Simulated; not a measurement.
# Te on Al(110): change of the work function, part 2 of 6

How does Te on the hollow site change the work function of Al(110) as the layer fills?

Plane-wave DFT, PBE, built-in PAW.

So far, work function, upper face (eV): step 2 (the clean slab) 3.99.

### Step 3. Adsorbate added, k-mesh 3×4×1, coverage 0.111 ML

System of this step: Te/Al(110). The cell holds 46 atoms: 45 Al and 1 Te. Its edges and angles: a = 12.150 Å, b = 8.591 Å, c = 24.750 Å, α = 90.0°, β = 90.0°, γ = 90.0°. Vacuum lies along c.

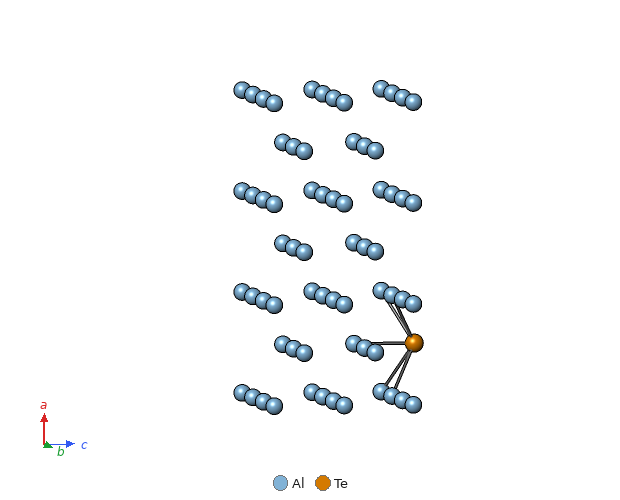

The cell of this step (aluminium light blue, tellurium orange). Bonds to atoms that aren't drawn are left out. Some periodic images of atoms are drawn too.

The clean slab as it ended is repeated in the plane and the adsorbate is set on one face; the cell's size fixes the coverage, and the k-mesh shrinks with it to keep the sampling density about even. Adsorbate and upper layers relax, since the dipole depends on the height.

File input.yaml:

```yaml
crystal:
  lattice:
    - [12.15, 0.0, 0.0]
    - [0.0, 8.5913473914, 0.0]
    - [0.0, 0.0, 24.7502621437]
  atoms:
    - { symbol: Al, position: [0.0, 0.0, 0.3636325122] }
    - { symbol: Al, position: [0.1666666667, 0.1666666667, 0.4214860905] }
    - { symbol: Al, position: [0.0, 0.0, 0.4781571122] }
    - { symbol: Al, position: [0.1666666667, 0.1666666667, 0.5377938848] }
    - { symbol: Al, position: [0.0, 0.0, 0.5912899694] }
    - { symbol: Al, position: [0.0, 0.3333333333, 0.3636325122] }
    - { symbol: Al, position: [0.1666666667, 0.5, 0.4214860905] }
    - { symbol: Al, position: [0.0, 0.3333333333, 0.4781571122] }
    - { symbol: Al, position: [0.1666666667, 0.5, 0.5377938848] }
    - { symbol: Al, position: [0.0, 0.3333333333, 0.5912899694] }
    - { symbol: Al, position: [0.0, 0.6666666667, 0.3636325122] }
    - { symbol: Al, position: [0.1666666667, 0.8333333333, 0.4214860905] }
    - { symbol: Al, position: [0.0, 0.6666666667, 0.4781571122] }
    - { symbol: Al, position: [0.1666666667, 0.8333333333, 0.5377938848] }
    - { symbol: Al, position: [0.0, 0.6666666667, 0.5912899694] }
    - { symbol: Al, position: [0.3333333333, 0.0, 0.3636325122] }
    - { symbol: Al, position: [0.5, 0.1666666667, 0.4214860905] }
    - { symbol: Al, position: [0.3333333333, 0.0, 0.4781571122] }
    - { symbol: Al, position: [0.5, 0.1666666667, 0.5377938848] }
    - { symbol: Al, position: [0.3333333333, 0.0, 0.5912899694] }
    - { symbol: Al, position: [0.3333333333, 0.3333333333, 0.3636325122] }
    - { symbol: Al, position: [0.5, 0.5, 0.4214860905] }
    - { symbol: Al, position: [0.3333333333, 0.3333333333, 0.4781571122] }
    - { symbol: Al, position: [0.5, 0.5, 0.5377938848] }
    - { symbol: Al, position: [0.3333333333, 0.3333333333, 0.5912899694] }
    - { symbol: Al, position: [0.3333333333, 0.6666666667, 0.3636325122] }
    - { symbol: Al, position: [0.5, 0.8333333333, 0.4214860905] }
    - { symbol: Al, position: [0.3333333333, 0.6666666667, 0.4781571122] }
    - { symbol: Al, position: [0.5, 0.8333333333, 0.5377938848] }
    - { symbol: Al, position: [0.3333333333, 0.6666666667, 0.5912899694] }
    - { symbol: Al, position: [0.6666666667, 0.0, 0.3636325122] }
    - { symbol: Al, position: [0.8333333333, 0.1666666667, 0.4214860905] }
    - { symbol: Al, position: [0.6666666667, 0.0, 0.4781571122] }
    - { symbol: Al, position: [0.8333333333, 0.1666666667, 0.5377938848] }
    - { symbol: Al, position: [0.6666666667, 0.0, 0.5912899694] }
    - { symbol: Al, position: [0.6666666667, 0.3333333333, 0.3636325122] }
    - { symbol: Al, position: [0.8333333333, 0.5, 0.4214860905] }
    - { symbol: Al, position: [0.6666666667, 0.3333333333, 0.4781571122] }
    - { symbol: Al, position: [0.8333333333, 0.5, 0.5377938848] }
    - { symbol: Al, position: [0.6666666667, 0.3333333333, 0.5912899694] }
    - { symbol: Al, position: [0.6666666667, 0.6666666667, 0.3636325122] }
    - { symbol: Al, position: [0.8333333333, 0.8333333333, 0.4214860905] }
    - { symbol: Al, position: [0.6666666667, 0.6666666667, 0.4781571122] }
    - { symbol: Al, position: [0.8333333333, 0.8333333333, 0.5377938848] }
    - { symbol: Al, position: [0.6666666667, 0.6666666667, 0.5912899694] }
    - { symbol: Te, position: [0.1666666667, 0.1666666667, 0.6363674878] }
kpoints:
  mp_grid: { grid: [3, 4, 1] }
hamiltonian:
  xc: pbe
scf:
  occupations: { method: fermi_dirac, width: 0.1 }
  convergence: { dr2_threshold: 1.0e-08 }
efield:
  axis: 3
  dipole_correction: true
  ramp_position: 0.97
  ramp_width: 0.06
relax:
  f_tol: 0.02
  max_steps: 60
  constraints:
    - { sites: [0, 1, 5, 6, 10, 11, 15, 16, 20, 21, 25, 26, 30, 31, 35, 36, 40, 41] }
output:
  bader: true
  write_potential: true
  write_density: true
  volumetric_format: npy
```

Launch:

```sh
$ dft run input.yaml --threads 4 --pin off --max-ram 6144MiB --backend cpu --events-out ev --progress --plain --runs-dir out
```

Numbers of over 12 decimals in the logs are rounded to 6 here.

The program printed:

```text
[...]
Crystal: 46 atoms, lattice volume = 2583.553 Å³
Basis set: ecut = 420 eV, 50539 PW (Γ), exchange–correlation on 180×120×360 points (8 copies of the dense FFT grid, shifted against one another)
Bands: 122, of which v1, the nominal top of the filled ones, is band 76 counted from 1 (75 counted from 0)
Symmetry: 4 space group operations
[...]
k-points: 6 of 12
[...]
SCF iter   1: F=—  HF=-31155.074608 eV  |F-HF|=—  |Δ(HF+E_count)|=         —  Δρ=1.24e-3  dr2=2.60e-1  ethr=1.77e-3  p=-0.005 e·Å  D=-3.45e-4 V/Å  ΔV_dip=0.01 eV  dr2_dipole=6.84e-2  V_vac-E_F(+/−)=3.99/3.98 eV  ⟨swp⟩=13.3  Hψ=4428  notcnv=0  defer=8
[...]
SCF iter   8: F=-31155.067819 eV  HF=-31155.067819 eV  |F-HF|=1.78e-8  |Δ(HF+E_count)|=   1.51e-7  Δρ=2.58e-7  dr2=2.60e-9  ethr=6.62e-12  p=0.061 e·Å  D=4.24e-3 V/Å  ΔV_dip=-0.11 eV  dr2_dipole=6.70e-12  V_vac-E_F(+/−)=3.92/4.02 eV  ⟨swp⟩=11.0  Hψ=4971  notcnv=0
SCF 1 converged in 8 iterations: F = -31155.067819 eV  dr2 = 2.60e-9
[...]
relax step   1: F+E_penalty+E_count = -31155.06781879 eV  Δ(F+E_penalty+E_count) = +0.000e0 eV  max|allowed force component| = 4.171e0 eV/Å  Δτ_max = 0.0000 Å  (8 SCF iters, accepted)
[...]
SCF iter   8: F=-31155.867430 eV  HF=-31155.867430 eV  |F-HF|=1.60e-8  |Δ(HF+E_count)|=   2.35e-7  Δρ=2.42e-7  dr2=3.67e-9  ethr=6.62e-12  p=0.014 e·Å  D=1.01e-3 V/Å  ΔV_dip=-0.02 eV  dr2_dipole=1.37e-10  V_vac-E_F(+/−)=4.01/4.03 eV  ⟨swp⟩=11.2  Hψ=4965  notcnv=0
SCF 2 converged in 8 iterations: F = -31155.867430 eV  dr2 = 3.67e-9
relax step   2: F+E_penalty+E_count = -31155.86743046 eV  Δ(F+E_penalty+E_count) = -7.996e-1 eV  max|allowed force component| = 1.174e0 eV/Å  Δτ_max = 0.1947 Å  (8 SCF iters, accepted)
SCF iter   1: F=—  HF=-31156.046180 eV  |F-HF|=—  |Δ(HF+E_count)|=         —  Δρ=1.23e-3  dr2=1.01e-1  ethr=8.00e-4  p=0.014 e·Å  D=1.01e-3 V/Å  ΔV_dip=-0.02 eV  dr2_dipole=1.02e-5  V_vac-E_F(+/−)=4.02/4.04 eV  ⟨swp⟩=6.3  Hψ=2194  notcnv=0  defer=14
[...]
SCF iter   8: F=-31156.034096 eV  HF=-31156.034096 eV  |F-HF|=2.37e-8  |Δ(HF+E_count)|=   1.87e-7  Δρ=2.92e-7  dr2=3.64e-9  ethr=6.62e-12  p=-0.025 e·Å  D=-1.78e-3 V/Å  ΔV_dip=0.04 eV  dr2_dipole=6.68e-12  V_vac-E_F(+/−)=4.09/4.04 eV  ⟨swp⟩=11.2  Hψ=5017  notcnv=0
SCF 3 converged in 8 iterations: F = -31156.034096 eV  dr2 = 3.64e-9
relax step   3: F+E_penalty+E_count = -31156.03409621 eV  Δ(F+E_penalty+E_count) = -1.667e-1 eV  max|allowed force component| = 2.260e-1 eV/Å  Δτ_max = 0.1948 Å  (8 SCF iters, accepted)
[...]
relax step   4: F+E_penalty+E_count = -31156.06432535 eV  Δ(F+E_penalty+E_count) = -3.023e-2 eV  max|allowed force component| = 3.634e-1 eV/Å  Δτ_max = 0.2000 Å  (8 SCF iters, accepted)
[...]
relax step   5: F+E_penalty+E_count = -31156.10937775 eV  Δ(F+E_penalty+E_count) = -4.505e-2 eV  max|allowed force component| = 1.490e-1 eV/Å  Δτ_max = 0.0968 Å  (8 SCF iters, accepted)
[...]
relax step   6: F+E_penalty+E_count = -31156.13555893 eV  Δ(F+E_penalty+E_count) = -2.618e-2 eV  max|allowed force component| = 9.958e-2 eV/Å  Δτ_max = 0.0801 Å  (7 SCF iters, accepted)
[...]
relax step   7: F+E_penalty+E_count = -31156.13932543 eV  Δ(F+E_penalty+E_count) = -3.766e-3 eV  max|allowed force component| = 3.733e-2 eV/Å  Δτ_max = 0.0220 Å  (7 SCF iters, accepted)
SCF iter   1: F=—  HF=-31156.139085 eV  |F-HF|=—  |Δ(HF+E_count)|=         —  Δρ=2.60e-4  dr2=4.31e-3  ethr=5.75e-5  p=-0.086 e·Å  D=-6.02e-3 V/Å  ΔV_dip=0.15 eV  dr2_dipole=6.94e-6  V_vac-E_F(+/−)=4.21/4.06 eV  ⟨swp⟩=4.5  Hψ=1637  notcnv=0  defer=15
[...]
SCF iter   7: F=-31156.139747 eV  HF=-31156.139747 eV  |F-HF|=8.47e-9  |Δ(HF+E_count)|=   6.10e-8  Δρ=1.48e-7  dr2=1.32e-9  ethr=6.62e-12  p=-0.084 e·Å  D=-5.91e-3 V/Å  ΔV_dip=0.15 eV  dr2_dipole=2.55e-12  V_vac-E_F(+/−)=4.21/4.06 eV  ⟨swp⟩=11.0  Hψ=4674  notcnv=0
SCF 8 converged in 7 iterations: F = -31156.139747 eV  dr2 = 1.32e-9
relax step   8: F+E_penalty+E_count = -31156.13974669 eV  Δ(F+E_penalty+E_count) = -4.213e-4 eV  max|allowed force component| = 1.603e-2 eV/Å  Δτ_max = 0.0313 Å  (7 SCF iters, accepted)
NSCF: frozen V_eff on 6 k-points
[...]
SCF converged after 7 iterations
Free energy (F): -31156.139747 eV
[...]
Internal energy: -31155.465227 eV  (E = F + TS)
E sigma→0 (E₀):  -31155.802487 eV
Entropy (-TS):   -0.674520 eV (-14.663 meV/atom)
Fermi energy:    -0.428097 eV
Dipole field:    D = -0.005906 V/Å  (p = -0.084325 e·Å, saw-weighted, corrected)
Work function:   Φ+ = 4.2086 eV   Φ− = 4.0624 eV
[...]
--- Forces (eV/Å), atoms counted from 1 ---
  atom   1  Al    -0.05336238    -0.00721678     0.16134709
  atom   2  Al     0.00000000     0.00000000    -0.27015481
  atom   3  Al     0.00741348    -0.00500116     0.00396809
  atom   4  Al     0.00000000     0.00000000    -0.00428960
  atom   5  Al     0.00510352    -0.00253146    -0.00346261
  atom   6  Al    -0.05336238     0.00721678     0.16134709
  atom   7  Al     0.00000000    -0.06403214    -0.14838611
  atom   8  Al     0.00741348     0.00500116     0.00396809
  atom   9  Al     0.00000000     0.01253281    -0.00207195
  atom  10  Al     0.00510352     0.00253146    -0.00346261
  atom  11  Al     0.02349903    -0.00000000     0.25187708
  atom  12  Al     0.00000000     0.06403214    -0.14838611
  atom  13  Al    -0.00089778     0.00000000    -0.00383819
  atom  14  Al     0.00000000    -0.01253281    -0.00207195
  atom  15  Al     0.00192880     0.00000000     0.00162725
  atom  16  Al     0.05336238    -0.00721678     0.16134709
  atom  17  Al     0.02627727    -0.00000000    -0.15472002
  atom  18  Al    -0.00741348    -0.00500116     0.00396809
  atom  19  Al     0.01244133     0.00000000    -0.01603491
  atom  20  Al    -0.00510352    -0.00253146    -0.00346261
  atom  21  Al     0.05336238     0.00721678     0.16134709
  atom  22  Al     0.05786475    -0.05433001    -0.18836512
  atom  23  Al    -0.00741348     0.00500116     0.00396809
  atom  24  Al     0.00386159     0.00383663     0.00208037
  atom  25  Al    -0.00510352     0.00253146    -0.00346261
  atom  26  Al    -0.02349903     0.00000000     0.25187708
  atom  27  Al     0.05786475     0.05433001    -0.18836512
  atom  28  Al     0.00089778    -0.00000000    -0.00383819
  atom  29  Al     0.00386159    -0.00383663     0.00208037
  atom  30  Al    -0.00192880    -0.00000000     0.00162725
  atom  31  Al    -0.00000000    -0.06058382     0.17052166
  atom  32  Al    -0.02627727     0.00000000    -0.15472002
  atom  33  Al    -0.00000000    -0.00377455     0.01067542
  atom  34  Al    -0.01244133    -0.00000000    -0.01603491
  atom  35  Al     0.00000000    -0.00718948     0.00429915
  atom  36  Al    -0.00000000     0.06058382     0.17052166
  atom  37  Al    -0.05786475    -0.05433001    -0.18836512
  atom  38  Al     0.00000000     0.00377455     0.01067542
  atom  39  Al    -0.00386159     0.00383663     0.00208037
  atom  40  Al    -0.00000000     0.00718948     0.00429915
  atom  41  Al    -0.00000000     0.00000000     0.15398122
  atom  42  Al    -0.05786475     0.05433001    -0.18836512
  atom  43  Al     0.00000000     0.00000000    -0.00091526
  atom  44  Al    -0.00386159    -0.00383663     0.00208037
  atom  45  Al     0.00000000    -0.00000000    -0.00390416
  atom  46  Te     0.00000000     0.00000000    -0.00487597
  max |Σ_I F_I| component: 1.14e-5 eV/Å
--- Band table (eV; the first three rows and the last of 6) ---
  k-point 0: bands = [... 72 lower, -0.9311, -0.8386, -0.8068, -0.5855, -0.4567, -0.4322, -0.3265, -0.2277, ... 42 higher]
  k-point 1: bands = [... 72 lower, -0.6215, -0.4697, -0.2527, -0.2387, -0.1712, -0.1678, 0.0052, 0.0316, ... 42 higher]
  k-point 2: bands = [... 72 lower, -0.8318, -0.7373, -0.7004, -0.5921, -0.5648, -0.5396, -0.3046, 0.3489, ... 42 higher]
  k-point 5: bands = [... 72 lower, -0.6525, -0.3515, -0.3335, -0.0300, 0.1225, 0.2081, 0.2144, 0.2592, ... 42 higher]
--- Relaxed structure (8 steps of the walk, 8 accepted, 0 SCFs on fresh bases) ---
  F+E_penalty+E_count = -31156.13974669 eV   max|allowed force component| = 1.603e-2 eV/Å
  atoms:
    - { symbol: Al, position: [1.6666659598323747e-11, 1.666665959832375e-11, 0.363633] }
    - { symbol: Al, position: [0.166667, 0.166667, 0.4214860905] }
    - { symbol: Al, position: [-0.00227491, 0.000500028, 0.478324] }
    - { symbol: Al, position: [0.166667, 0.166667, 0.531735] }
    - { symbol: Al, position: [0.014930, -0.00176516, 0.595557] }
    - { symbol: Al, position: [1.6666659598323747e-11, 0.333333, 0.363633] }
    - { symbol: Al, position: [0.166667, 0.500000, 0.4214860905] }
    - { symbol: Al, position: [-0.00227491, 0.332833, 0.478324] }
    - { symbol: Al, position: [0.166667, 0.500511, 0.534750] }
    - { symbol: Al, position: [0.014930, 0.335098, 0.595557] }
    - { symbol: Al, position: [1.6666659598323747e-11, 0.666667, 0.363633] }
    - { symbol: Al, position: [0.166667, 0.833333, 0.4214860905] }
    - { symbol: Al, position: [-0.00114877, 0.666667, 0.478167] }
    - { symbol: Al, position: [0.166667, 0.832822, 0.534750] }
    - { symbol: Al, position: [0.00210272, 0.666667, 0.590728] }
    - { symbol: Al, position: [0.333333, 1.666665959832375e-11, 0.363633] }
    - { symbol: Al, position: [0.500000, 0.166667, 0.4214860905] }
    - { symbol: Al, position: [0.335608, 0.000500028, 0.478324] }
    - { symbol: Al, position: [0.487519, 0.166667, 0.544322] }
    - { symbol: Al, position: [0.318404, -0.00176516, 0.595557] }
    - { symbol: Al, position: [0.333333, 0.333333, 0.363633] }
    - { symbol: Al, position: [0.500000, 0.500000, 0.4214860905] }
    - { symbol: Al, position: [0.335608, 0.332833, 0.478324] }
    - { symbol: Al, position: [0.497923, 0.497724, 0.537458] }
    - { symbol: Al, position: [0.318404, 0.335098, 0.595557] }
    - { symbol: Al, position: [0.333333, 0.666667, 0.363633] }
    - { symbol: Al, position: [0.500000, 0.833333, 0.4214860905] }
    - { symbol: Al, position: [0.334482, 0.666667, 0.478167] }
    - { symbol: Al, position: [0.497923, 0.835609, 0.537458] }
    - { symbol: Al, position: [0.331231, 0.666667, 0.590728] }
    - { symbol: Al, position: [0.666667, 1.666665959832375e-11, 0.363633] }
    - { symbol: Al, position: [0.833333, 0.166667, 0.4214860905] }
    - { symbol: Al, position: [0.666667, 0.00374097, 0.477696] }
    - { symbol: Al, position: [0.845814, 0.166667, 0.544322] }
    - { symbol: Al, position: [0.666667, 0.000549945, 0.588527] }
    - { symbol: Al, position: [0.666667, 0.333333, 0.363633] }
    - { symbol: Al, position: [0.833333, 0.500000, 0.4214860905] }
    - { symbol: Al, position: [0.666667, 0.329592, 0.477696] }
    - { symbol: Al, position: [0.835410, 0.497724, 0.537458] }
    - { symbol: Al, position: [0.666667, 0.332783, 0.588527] }
    - { symbol: Al, position: [0.666667, 0.666667, 0.363633] }
    - { symbol: Al, position: [0.833333, 0.833333, 0.4214860905] }
    - { symbol: Al, position: [0.666667, 0.666667, 0.478359] }
    - { symbol: Al, position: [0.835410, 0.835609, 0.537458] }
    - { symbol: Al, position: [0.666667, 0.666667, 0.589800] }
    - { symbol: Te, position: [0.166667, 0.166667, 0.668260] }
--- Bader charges: 46 sites ---
  site symbol  charge [e]  shift [e]
     0     Al      0.0485     0.0000
     1     Al     -0.0158     0.0000
     2     Al     -0.0263     0.0000
     3     Al     -0.0701     0.0000
     4     Al      0.2268     0.0017
     5     Al      0.0485     0.0000
     6     Al     -0.0116     0.0000
     7     Al     -0.0264     0.0000
     8     Al     -0.0469     0.0000
     9     Al      0.2269     0.0017
    10     Al      0.0692     0.0001
    11     Al     -0.0116     0.0000
    12     Al     -0.0477     0.0003
    13     Al     -0.0469     0.0000
    14     Al      0.0126     0.0002
    15     Al      0.0486     0.0000
    16     Al     -0.0163     0.0000
    17     Al     -0.0264     0.0000
    18     Al      0.1120     0.0002
    19     Al      0.2269     0.0017
    20     Al      0.0485     0.0000
    21     Al     -0.0389     0.0000
    22     Al     -0.0263     0.0000
    23     Al      0.0299     0.0000
    24     Al      0.2268     0.0017
    25     Al      0.0692     0.0001
    26     Al     -0.0390     0.0000
    27     Al     -0.0477     0.0003
    28     Al      0.0299     0.0000
    29     Al      0.0126     0.0002
    30     Al      0.0462     0.0001
    31     Al     -0.0163     0.0000
    32     Al     -0.0806     0.0006
    33     Al      0.1120     0.0002
    34     Al     -0.0018     0.0006
    35     Al      0.0461     0.0001
    36     Al     -0.0389     0.0000
    37     Al     -0.0806     0.0006
    38     Al      0.0299     0.0000
    39     Al     -0.0018     0.0006
    40     Al      0.0580     0.0001
    41     Al     -0.0390     0.0000
    42     Al     -0.0772     0.0005
    43     Al      0.0299     0.0000
    44     Al      0.0248     0.0004
    45     Te     -0.9499     0.0072
  estimated error of the sums over rays = 5.2e-4 e
```

The job ended after 5.9 min (4 threads of Intel Xeon 6975P-C (Granite Rapids), shared host; peak memory 5 GiB).

The steps of the relaxation:

| step | energy less that of the first step (eV) | largest force component (eV/Å) |
| --- | --- | --- |
| 1 | 0.0000 | 4.1713 |
| 2 | -0.7996 | 1.1745 |
| 3 | -0.9663 | 0.2260 |
| 4 | -0.9965 | 0.3634 |
| 5 | -1.0416 | 0.1490 |
| 6 | -1.0677 | 0.0996 |
| 7 | -1.0715 | 0.0373 |
| 8 | -1.0719 | 0.0160 |

Forces are held to the 4 operations that the run works with; a distortion that breaks them can't arise in this run.

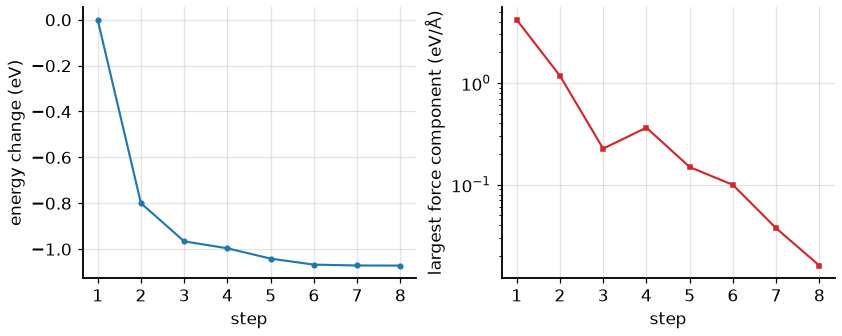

Energy and largest force along the relaxation.

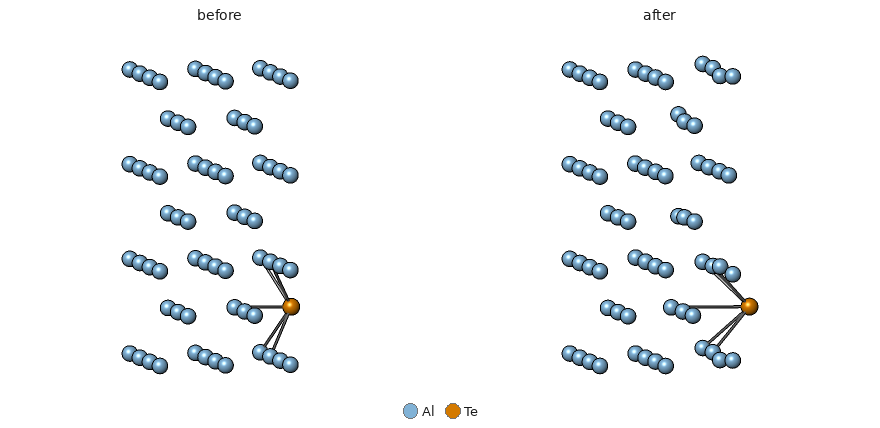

Before and after, at one scale. Bonds to atoms that aren't drawn are left out.

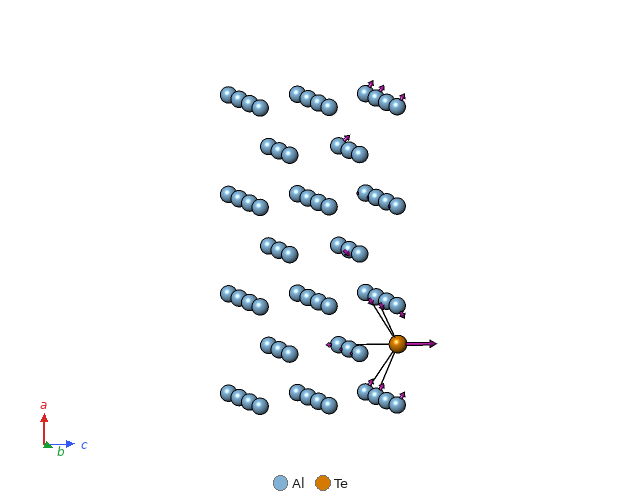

Displacements in the relaxation, exaggerated; the longest in the cell stands for 0.79 Å. Bonds to atoms that aren't drawn are left out. Some periodic images of atoms are drawn too.

The atoms that moved most (Å):

| atom | dx | dy | dz | length |
| --- | --- | --- | --- | --- |
| Te46 | 0.000 | 0.000 | 0.789 | 0.789 |
| Al19 | -0.152 | 0.000 | 0.162 | 0.222 |
| Al34 | 0.152 | 0.000 | 0.162 | 0.222 |
| Al20 | -0.181 | -0.015 | 0.106 | 0.210 |
| Al25 | -0.181 | 0.015 | 0.106 | 0.210 |
| Al5 | 0.181 | -0.015 | 0.106 | 0.210 |
| Al10 | 0.181 | 0.015 | 0.106 | 0.210 |
| Al4 | 0.000 | 0.000 | -0.150 | 0.150 |

This step gave:

* energy at zero smearing: -31155.8025 eV
* work function, upper face: 4.209 eV
* work function, lower face: 4.062 eV
* dipole along the normal: -0.08432 e·Å
* step between the vacuum levels: 0.1462 eV

Running mean over 1.432 Å of the planar mean; the ramp of the sawtooth is left out. Table of electron's electrostatic potential energy less the Fermi level by z:

| z (Å) | electron's electrostatic potential energy less the Fermi level (eV) |
| --- | --- |
| 4 | 4.06 |
| 6 | 4.03 |
| 8 | 0.749 |
| 10 | -4.58 |
| 12 | -4.55 |
| 14 | -4.80 |
| 16 | 1.69 |
| 18 | 3.97 |
| 20 | 4.21 |

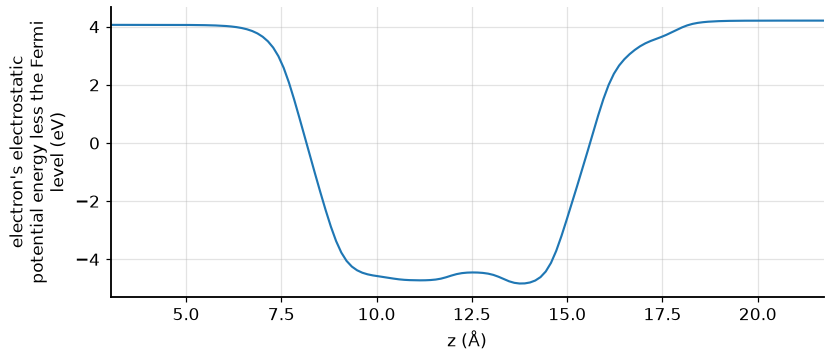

Electron's electrostatic potential energy less the Fermi level against z.

The relaxation took 8 steps and lowered the energy by 1.1 eV; the largest force on the free atoms ends at 0.016 eV/Å.

The covered face has 4.21 eV, +0.21 eV against the clean one; the bare back face has moved by +0.07 eV, a measure of how thin the slab is.

(Part 2 of 6 ends here.)

[Logs are printed without paths, hosts, clocks, repeated set-up lines and the standing remarks that a program may print on its own settings, such as how far it seeks lower states.]

[Hosts, paths, dates, database ids (printed as entryN), source tags and the programs' standing remarks are cut or masked in the printed files.]

[Maps of the electrostatic potential energy from the program leave out the sawtooth potential of an applied field or a dipole correction, so their vacuum need not be flat; planar profiles and work functions include it.]
